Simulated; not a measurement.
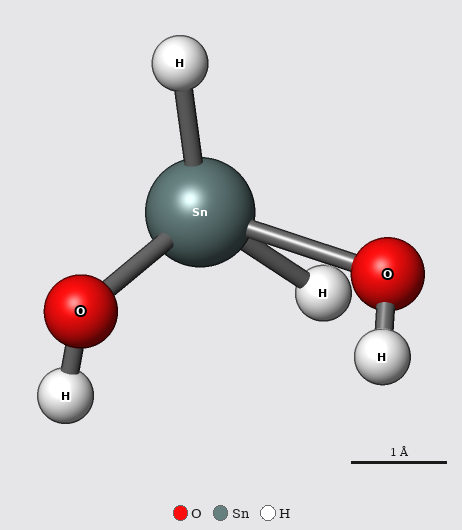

The starting structure (ball-and-stick view, seen at a tilt). Sticks mark near contacts.

## Molecular dynamics of SnH$_{4}$O$_{2}$ (part 1 of 3)

- system: SnH$_{4}$O$_{2}$
- method: RKS r2SCAN-D4/def2-SVP

It belongs to a series of runs on one base structure; here: dynamics from the highest image of the converged band.

Input file
```yaml
crystal:
  periodic: [false, false, false]
  atoms:
    - { symbol: O, position_ang: [-1.623523, -0.612334, -0.304751] }
    - { symbol: Sn, position_ang: [-0.28688, 0.748937, 0.292732] }
    - { symbol: O, position_ang: [1.612317, -0.292863, 0.257466] }
    - { symbol: H, position_ang: [-1.657271, -0.683597, -1.268734] }
    - { symbol: H, position_ang: [1.186965, 0.960312, -0.645403] }
    - { symbol: H, position_ang: [-0.72626, 0.877224, 1.953633] }
    - { symbol: H, position_ang: [1.555853, -1.065779, -0.330644] }
basis:
  gaussian: { orbitals: def2-SVP }
hamiltonian:
  xc: r2scan
  dispersion: d4
md:
  timestep: 0.5
  n_steps: 200
  ensemble: nve
  temperature: 300.0
  initial_velocities: maxwell_boltzmann
  seed: 11830
```

Run as:
```bash
dft run input.yaml --threads 2 --pin off --max-ram 3072MiB --backend cpu --events-out ev --progress --plain --runs-dir out
```

Output
```
Engine: dft, x86_64-unknown-linux-gnu
Functional definition: r2SCAN
  parameter k0 = 0.174
  parameter k1 = 0.065
  parameter a1 = 4.9479
  exchange = r2scan_x(k0 = k0, k1 = k1, a1 = a1)
  correlation = r2scan_c
809 factors; their error is unknown
mean field evaluation 1: about -9974.1136 eV, gradient 7.7e1 eV
mean field evaluation 2: about -9868.3171 eV, gradient 2.0e2 eV
mean field evaluation 4: about -9980.7024 eV, gradient 4.7e1 eV
mean field evaluation 8: about -9985.6635 eV, gradient 1.1e-1 eV
mean field evaluation 16: about -9985.6527 eV, gradient 4.3e-5 eV
mean field -9985.65270674 eV, -366.9659684541 hartree, gradient 1.7e-5 eV, S^2 0.000000; 0 other end points of the search recorded, 0 dependent functions left out
the calculation of the forces begins
reference -9985.65271727 eV, -366.9659688412 hartree; 21, 21 occupied and 53, 53 virtual orbitals, 809 factors
md step     0: t =     0.00 fs  T =   300.0 K  F+E_penalty+E_count = -9985.67605623 eV  E_kin = 0.193890 eV  conserved = -9985.48216623 eV  (28 SCF iters)
these checks for a lower state are left out or cut short: starts, cluster_reference, orbital_swaps, neighbouring_geometries, increment
809 factors; their error is unknown
mean field -9985.65120638 eV, -366.9659133169 hartree, gradient 1.3e-5 eV, S^2 0.000000; 0 other end points of the search recorded, 0 dependent functions left out
the calculation of the forces begins
reference -9985.65121692 eV, -366.9659137043 hartree; 21, 21 occupied and 53, 53 virtual orbitals, 809 factors
md step     1: t =     0.50 fs  T =   297.7 K  F+E_penalty+E_count = -9985.67456092 eV  E_kin = 0.192428 eV  conserved = -9985.48213264 eV  (31 SCF iters)
[... from here on the SCF iterations and repeated set-up lines of each step are left out, up to the last step ...]
md step     2: t =     1.00 fs  T =   291.9 K  F+E_penalty+E_count = -9985.67067994 eV  E_kin = 0.188650 eV  conserved = -9985.48203004 eV  (30 SCF iters)
md step     3: t =     1.50 fs  T =   284.9 K  F+E_penalty+E_count = -9985.66603298 eV  E_kin = 0.184131 eV  conserved = -9985.48190238 eV  (29 SCF iters)
md step     4: t =     2.00 fs  T =   279.8 K  F+E_penalty+E_count = -9985.66261360 eV  E_kin = 0.180804 eV  conserved = -9985.48180990 eV  (30 SCF iters)
md step     5: t =     2.50 fs  T =   278.6 K  F+E_penalty+E_count = -9985.66187258 eV  E_kin = 0.180081 eV  conserved = -9985.48179150 eV  (29 SCF iters)
md step     6: t =     3.00 fs  T =   282.1 K  F+E_penalty+E_count = -9985.66412926 eV  E_kin = 0.182291 eV  conserved = -9985.48183875 eV  (30 SCF iters)
md step     7: t =     3.50 fs  T =   289.0 K  F+E_penalty+E_count = -9985.66869539 eV  E_kin = 0.186792 eV  conserved = -9985.48190379 eV  (30 SCF iters)
md step     8: t =     4.00 fs  T =   298.1 K  F+E_penalty+E_count = -9985.67459407 eV  E_kin = 0.192660 eV  conserved = -9985.48193445 eV  (30 SCF iters)
md step     9: t =     4.50 fs  T =   308.6 K  F+E_penalty+E_count = -9985.68135785 eV  E_kin = 0.199452 eV  conserved = -9985.48190574 eV  (28 SCF iters)
md step    10: t =     5.00 fs  T =   321.2 K  F+E_penalty+E_count = -9985.68942586 eV  E_kin = 0.207597 eV  conserved = -9985.48182837 eV  (30 SCF iters)
md step    11: t =     5.50 fs  T =   337.7 K  F+E_penalty+E_count = -9985.70000098 eV  E_kin = 0.218266 eV  conserved = -9985.48173495 eV  (30 SCF iters)
md step    12: t =     6.00 fs  T =   360.3 K  F+E_penalty+E_count = -9985.71455276 eV  E_kin = 0.232891 eV  conserved = -9985.48166133 eV  (31 SCF iters)
md step    13: t =     6.50 fs  T =   390.9 K  F+E_penalty+E_count = -9985.73425722 eV  E_kin = 0.252625 eV  conserved = -9985.48163193 eV  (31 SCF iters)
md step    14: t =     7.00 fs  T =   430.1 K  F+E_penalty+E_count = -9985.75960763 eV  E_kin = 0.277955 eV  conserved = -9985.48165294 eV  (31 SCF iters)
md step    15: t =     7.50 fs  T =   477.5 K  F+E_penalty+E_count = -9985.79031100 eV  E_kin = 0.308598 eV  conserved = -9985.48171283 eV  (30 SCF iters)
md step    16: t =     8.00 fs  T =   531.8 K  F+E_penalty+E_count = -9985.82548186 eV  E_kin = 0.343698 eV  conserved = -9985.48178394 eV  (31 SCF iters)
md step    17: t =     8.50 fs  T =   591.5 K  F+E_penalty+E_count = -9985.86409468 eV  E_kin = 0.382266 eV  conserved = -9985.48182871 eV  (31 SCF iters)
md step    18: t =     9.00 fs  T =   655.7 K  F+E_penalty+E_count = -9985.90557761 eV  E_kin = 0.423762 eV  conserved = -9985.48181514 eV  (28 SCF iters)
md step    19: t =     9.50 fs  T =   725.0 K  F+E_penalty+E_count = -9985.95031099 eV  E_kin = 0.468577 eV  conserved = -9985.48173432 eV  (31 SCF iters)
md step    20: t =    10.00 fs  T =   801.7 K  F+E_penalty+E_count = -9985.99974668 eV  E_kin = 0.518131 eV  conserved = -9985.48161544 eV  (30 SCF iters)
md step    21: t =    10.50 fs  T =   888.8 K  F+E_penalty+E_count = -9986.05593988 eV  E_kin = 0.574419 eV  conserved = -9985.48152099 eV  (29 SCF iters, 3 dispersion substeps)
md step    22: t =    11.00 fs  T =   988.8 K  F+E_penalty+E_count = -9986.12059497 eV  E_kin = 0.639082 eV  conserved = -9985.48151279 eV  (30 SCF iters, 3 dispersion substeps)
md step    23: t =    11.50 fs  T =  1102.4 K  F+E_penalty+E_count = -9986.19412439 eV  E_kin = 0.712509 eV  conserved = -9985.48161578 eV  (30 SCF iters, 3 dispersion substeps)
md step    24: t =    12.00 fs  T =  1227.7 K  F+E_penalty+E_count = -9986.27528832 eV  E_kin = 0.793490 eV  conserved = -9985.48179830 eV  (29 SCF iters, 3 dispersion substeps)
md step    25: t =    12.50 fs  T =  1361.1 K  F+E_penalty+E_count = -9986.36165801 eV  E_kin = 0.879659 eV  conserved = -9985.48199940 eV  (29 SCF iters, 3 dispersion substeps)
md step    26: t =    13.00 fs  T =  1498.3 K  F+E_penalty+E_count = -9986.45053663 eV  E_kin = 0.968368 eV  conserved = -9985.48216828 eV  (29 SCF iters, 3 dispersion substeps)
md step    27: t =    13.50 fs  T =  1636.1 K  F+E_penalty+E_count = -9986.53973293 eV  E_kin = 1.057443 eV  conserved = -9985.48228994 eV  (29 SCF iters, 3 dispersion substeps)
md step    28: t =    14.00 fs  T =  1772.3 K  F+E_penalty+E_count = -9986.62780048 eV  E_kin = 1.145418 eV  conserved = -9985.48238199 eV  (29 SCF iters, 3 dispersion substeps)
md step    29: t =    14.50 fs  T =  1905.2 K  F+E_penalty+E_count = -9986.71377412 eV  E_kin = 1.231302 eV  conserved = -9985.48247220 eV  (29 SCF iters, 3 dispersion substeps)
md step    30: t =    15.00 fs  T =  2033.3 K  F+E_penalty+E_count = -9986.79670835 eV  E_kin = 1.314122 eV  conserved = -9985.48258623 eV  (28 SCF iters, 3 dispersion substeps)
md step    31: t =    15.50 fs  T =  2154.6 K  F+E_penalty+E_count = -9986.87525450 eV  E_kin = 1.392517 eV  conserved = -9985.48273788 eV  (27 SCF iters, 3 dispersion substeps)
md step    32: t =    16.00 fs  T =  2266.0 K  F+E_penalty+E_count = -9986.94745653 eV  E_kin = 1.464541 eV  conserved = -9985.48291536 eV  (28 SCF iters, 3 dispersion substeps)
md step    33: t =    16.50 fs  T =  2363.9 K  F+E_penalty+E_count = -9987.01091086 eV  E_kin = 1.527821 eV  conserved = -9985.48309030 eV  (28 SCF iters, 3 dispersion substeps)
md step    34: t =    17.00 fs  T =  2444.7 K  F+E_penalty+E_count = -9987.06321102 eV  E_kin = 1.579986 eV  conserved = -9985.48322499 eV  (28 SCF iters, 3 dispersion substeps)
md step    35: t =    17.50 fs  T =  2505.5 K  F+E_penalty+E_count = -9987.10255932 eV  E_kin = 1.619281 eV  conserved = -9985.48327785 eV  (27 SCF iters, 3 dispersion substeps)
md step    36: t =    18.00 fs  T =  2545.5 K  F+E_penalty+E_count = -9987.12839909 eV  E_kin = 1.645172 eV  conserved = -9985.48322694 eV  (27 SCF iters, 3 dispersion substeps)
md step    37: t =    18.50 fs  T =  2566.4 K  F+E_penalty+E_count = -9987.14173650 eV  E_kin = 1.658647 eV  conserved = -9985.48308963 eV  (27 SCF iters, 3 dispersion substeps)
md step    38: t =    19.00 fs  T =  2571.5 K  F+E_penalty+E_count = -9987.14486575 eV  E_kin = 1.661945 eV  conserved = -9985.48292078 eV  (26 SCF iters, 3 dispersion substeps)
md step    39: t =    19.50 fs  T =  2565.0 K  F+E_penalty+E_count = -9987.14052247 eV  E_kin = 1.657735 eV  conserved = -9985.48278726 eV  (27 SCF iters, 3 dispersion substeps)
md step    40: t =    20.00 fs  T =  2550.1 K  F+E_penalty+E_count = -9987.13085237 eV  E_kin = 1.648119 eV  conserved = -9985.48273309 eV  (27 SCF iters, 3 dispersion substeps)
md step    41: t =    20.50 fs  T =  2528.3 K  F+E_penalty+E_count = -9987.11676392 eV  E_kin = 1.634016 eV  conserved = -9985.48274782 eV  (27 SCF iters, 3 dispersion substeps)
md step    42: t =    21.00 fs  T =  2499.3 K  F+E_penalty+E_count = -9987.09808012 eV  E_kin = 1.615300 eV  conserved = -9985.48278039 eV  (27 SCF iters, 3 dispersion substeps)
md step    43: t =    21.50 fs  T =  2462.5 K  F+E_penalty+E_count = -9987.07430395 eV  E_kin = 1.591524 eV  conserved = -9985.48278026 eV  (27 SCF iters, 3 dispersion substeps)
md step    44: t =    22.00 fs  T =  2417.9 K  F+E_penalty+E_count = -9987.04540555 eV  E_kin = 1.562680 eV  conserved = -9985.48272571 eV  (27 SCF iters, 3 dispersion substeps)
md step    45: t =    22.50 fs  T =  2366.6 K  F+E_penalty+E_count = -9987.01216973 eV  E_kin = 1.529539 eV  conserved = -9985.48263103 eV  (28 SCF iters, 3 dispersion substeps)
md step    46: t =    23.00 fs  T =  2310.8 K  F+E_penalty+E_count = -9986.97599841 eV  E_kin = 1.493468 eV  conserved = -9985.48253004 eV  (28 SCF iters, 3 dispersion substeps)
md step    47: t =    23.50 fs  T =  2252.7 K  F+E_penalty+E_count = -9986.93839588 eV  E_kin = 1.455940 eV  conserved = -9985.48245586 eV  (28 SCF iters, 3 dispersion substeps)
md step    48: t =    24.00 fs  T =  2194.0 K  F+E_penalty+E_count = -9986.90044061 eV  E_kin = 1.418010 eV  conserved = -9985.48243022 eV  (30 SCF iters, 3 dispersion substeps)
md step    49: t =    24.50 fs  T =  2135.2 K  F+E_penalty+E_count = -9986.86244437 eV  E_kin = 1.379989 eV  conserved = -9985.48245522 eV  (28 SCF iters, 3 dispersion substeps)
md step    50: t =    25.00 fs  T =  2075.5 K  F+E_penalty+E_count = -9986.82391667 eV  E_kin = 1.341404 eV  conserved = -9985.48251307 eV  (28 SCF iters, 3 dispersion substeps)
md step    51: t =    25.50 fs  T =  2013.4 K  F+E_penalty+E_count = -9986.78384284 eV  E_kin = 1.301270 eV  conserved = -9985.48257280 eV  (29 SCF iters, 3 dispersion substeps)
md step    52: t =    26.00 fs  T =  1947.4 K  F+E_penalty+E_count = -9986.74118789 eV  E_kin = 1.258591 eV  conserved = -9985.48259671 eV  (29 SCF iters, 3 dispersion substeps)
md step    53: t =    26.50 fs  T =  1876.7 K  F+E_penalty+E_count = -9986.69548891 eV  E_kin = 1.212933 eV  conserved = -9985.48255606 eV  (29 SCF iters, 3 dispersion substeps)
md step    54: t =    27.00 fs  T =  1802.3 K  F+E_penalty+E_count = -9986.64728733 eV  E_kin = 1.164836 eV  conserved = -9985.48245096 eV  (29 SCF iters, 3 dispersion substeps)
md step    55: t =    27.50 fs  T =  1726.4 K  F+E_penalty+E_count = -9986.59811202 eV  E_kin = 1.115794 eV  conserved = -9985.48231803 eV  (29 SCF iters, 3 dispersion substeps)
md step    56: t =    28.00 fs  T =  1652.0 K  F+E_penalty+E_count = -9986.54989873 eV  E_kin = 1.067681 eV  conserved = -9985.48221791 eV  (28 SCF iters, 3 dispersion substeps)
md step    57: t =    28.50 fs  T =  1581.1 K  F+E_penalty+E_count = -9986.50406518 eV  E_kin = 1.021867 eV  conserved = -9985.48219821 eV  (28 SCF iters, 3 dispersion substeps)
md step    58: t =    29.00 fs  T =  1514.1 K  F+E_penalty+E_count = -9986.46079438 eV  E_kin = 0.978534 eV  conserved = -9985.48226035 eV  (30 SCF iters, 3 dispersion substeps)
md step    59: t =    29.50 fs  T =  1449.3 K  F+E_penalty+E_count = -9986.41901274 eV  E_kin = 0.936654 eV  conserved = -9985.48235921 eV  (29 SCF iters, 3 dispersion substeps)
md step    60: t =    30.00 fs  T =  1384.2 K  F+E_penalty+E_count = -9986.37707258 eV  E_kin = 0.894639 eV  conserved = -9985.48243382 eV  (29 SCF iters, 3 dispersion substeps)
md step    61: t =    30.50 fs  T =  1317.1 K  F+E_penalty+E_count = -9986.33367384 eV  E_kin = 0.851228 eV  conserved = -9985.48244607 eV  (30 SCF iters, 3 dispersion substeps)
md step    62: t =    31.00 fs  T =  1247.2 K  F+E_penalty+E_count = -9986.28846475 eV  E_kin = 0.806070 eV  conserved = -9985.48239492 eV  (28 SCF iters, 3 dispersion substeps)
md step    63: t =    31.50 fs  T =  1175.6 K  F+E_penalty+E_count = -9986.24207584 eV  E_kin = 0.759767 eV  conserved = -9985.48230886 eV  (30 SCF iters, 3 dispersion substeps)
md step    64: t =    32.00 fs  T =  1104.0 K  F+E_penalty+E_count = -9986.19570769 eV  E_kin = 0.713486 eV  conserved = -9985.48222187 eV  (29 SCF iters, 3 dispersion substeps)
md step    65: t =    32.50 fs  T =  1034.3 K  F+E_penalty+E_count = -9986.15059975 eV  E_kin = 0.668440 eV  conserved = -9985.48215976 eV  (30 SCF iters, 3 dispersion substeps)
md step    66: t =    33.00 fs  T =   967.8 K  F+E_penalty+E_count = -9986.10762035 eV  E_kin = 0.625488 eV  conserved = -9985.48213199 eV  (30 SCF iters, 3 dispersion substeps)
md step    67: t =    33.50 fs  T =   905.1 K  F+E_penalty+E_count = -9986.06710809 eV  E_kin = 0.584977 eV  conserved = -9985.48213155 eV  (30 SCF iters, 3 dispersion substeps)
md step    68: t =    34.00 fs  T =   846.1 K  F+E_penalty+E_count = -9986.02898467 eV  E_kin = 0.546847 eV  conserved = -9985.48213739 eV  (29 SCF iters, 3 dispersion substeps)
md step    69: t =    34.50 fs  T =   790.6 K  F+E_penalty+E_count = -9985.99309662 eV  E_kin = 0.510976 eV  conserved = -9985.48212019 eV  (29 SCF iters, 3 dispersion substeps)
md step    70: t =    35.00 fs  T =   739.0 K  F+E_penalty+E_count = -9985.95967960 eV  E_kin = 0.477625 eV  conserved = -9985.48205451 eV  (28 SCF iters, 3 dispersion substeps)
md step    71: t =    35.50 fs  T =   692.9 K  F+E_penalty+E_count = -9985.92975099 eV  E_kin = 0.447817 eV  conserved = -9985.48193439 eV  (28 SCF iters, 3 dispersion substeps)
md step    72: t =    36.00 fs  T =   655.1 K  F+E_penalty+E_count = -9985.90518447 eV  E_kin = 0.423398 eV  conserved = -9985.48178631 eV  (29 SCF iters, 3 dispersion substeps)
md step    73: t =    36.50 fs  T =   629.1 K  F+E_penalty+E_count = -9985.88828140 eV  E_kin = 0.406616 eV  conserved = -9985.48166575 eV  (28 SCF iters, 3 dispersion substeps)
md step    74: t =    37.00 fs  T =   617.8 K  F+E_penalty+E_count = -9985.88090754 eV  E_kin = 0.399276 eV  conserved = -9985.48163134 eV  (28 SCF iters, 3 dispersion substeps)
md step    75: t =    37.50 fs  T =   621.8 K  F+E_penalty+E_count = -9985.88359823 eV  E_kin = 0.401890 eV  conserved = -9985.48170807 eV  (30 SCF iters, 3 dispersion substeps)
md step    76: t =    38.00 fs  T =   639.5 K  F+E_penalty+E_count = -9985.89517545 eV  E_kin = 0.413307 eV  conserved = -9985.48186887 eV  (30 SCF iters, 3 dispersion substeps)
md step    77: t =    38.50 fs  T =   667.0 K  F+E_penalty+E_count = -9985.91315122 eV  E_kin = 0.431101 eV  conserved = -9985.48205063 eV  (28 SCF iters, 3 dispersion substeps)
md step    78: t =    39.00 fs  T =   700.1 K  F+E_penalty+E_count = -9985.93468131 eV  E_kin = 0.452489 eV  conserved = -9985.48219208 eV  (30 SCF iters, 3 dispersion substeps)
md step    79: t =    39.50 fs  T =   735.3 K  F+E_penalty+E_count = -9985.95750982 eV  E_kin = 0.475247 eV  conserved = -9985.48226302 eV  (30 SCF iters, 3 dispersion substeps)
md step    80: t =    40.00 fs  T =   770.8 K  F+E_penalty+E_count = -9985.98045480 eV  E_kin = 0.498185 eV  conserved = -9985.48226964 eV  (30 SCF iters, 3 dispersion substeps)
md step    81: t =    40.50 fs  T =   806.3 K  F+E_penalty+E_count = -9986.00333749 eV  E_kin = 0.521097 eV  conserved = -9985.48224093 eV  (30 SCF iters, 3 dispersion substeps)
md step    82: t =    41.00 fs  T =   842.2 K  F+E_penalty+E_count = -9986.02654821 eV  E_kin = 0.544338 eV  conserved = -9985.48221014 eV  (30 SCF iters, 3 dispersion substeps)
md step    83: t =    41.50 fs  T =   879.4 K  F+E_penalty+E_count = -9986.05052878 eV  E_kin = 0.568327 eV  conserved = -9985.48220190 eV  (30 SCF iters, 3 dispersion substeps)
md step    84: t =    42.00 fs  T =   917.8 K  F+E_penalty+E_count = -9986.07538345 eV  E_kin = 0.593158 eV  conserved = -9985.48222565 eV  (29 SCF iters, 3 dispersion substeps)
md step    85: t =    42.50 fs  T =   956.9 K  F+E_penalty+E_count = -9986.10073038 eV  E_kin = 0.618456 eV  conserved = -9985.48227399 eV  (30 SCF iters, 3 dispersion substeps)
md step    86: t =    43.00 fs  T =   995.7 K  F+E_penalty+E_count = -9986.12582382 eV  E_kin = 0.643499 eV  conserved = -9985.48232443 eV  (29 SCF iters, 3 dispersion substeps)
md step    87: t =    43.50 fs  T =  1032.9 K  F+E_penalty+E_count = -9986.14991226 eV  E_kin = 0.667566 eV  conserved = -9985.48234670 eV  (29 SCF iters, 3 dispersion substeps)
md step    88: t =    44.00 fs  T =  1068.2 K  F+E_penalty+E_count = -9986.17271324 eV  E_kin = 0.690398 eV  conserved = -9985.48231488 eV  (31 SCF iters, 3 dispersion substeps)
md step    89: t =    44.50 fs  T =  1102.5 K  F+E_penalty+E_count = -9986.19479627 eV  E_kin = 0.712571 eV  conserved = -9985.48222528 eV  (31 SCF iters, 3 dispersion substeps)
md step    90: t =    45.00 fs  T =  1138.0 K  F+E_penalty+E_count = -9986.21761837 eV  E_kin = 0.735512 eV  conserved = -9985.48210630 eV  (31 SCF iters, 3 dispersion substeps)
```

Time and hardware: the r2SCAN-D4/def2-SVP dynamics run behind this (7 atoms in its input) needed 3.7 min on 2 threads of Intel Xeon Platinum 8488C (Sapphire Rapids), with a peak memory of 0.18 GiB. The host was shared with other jobs. The program was a development build.
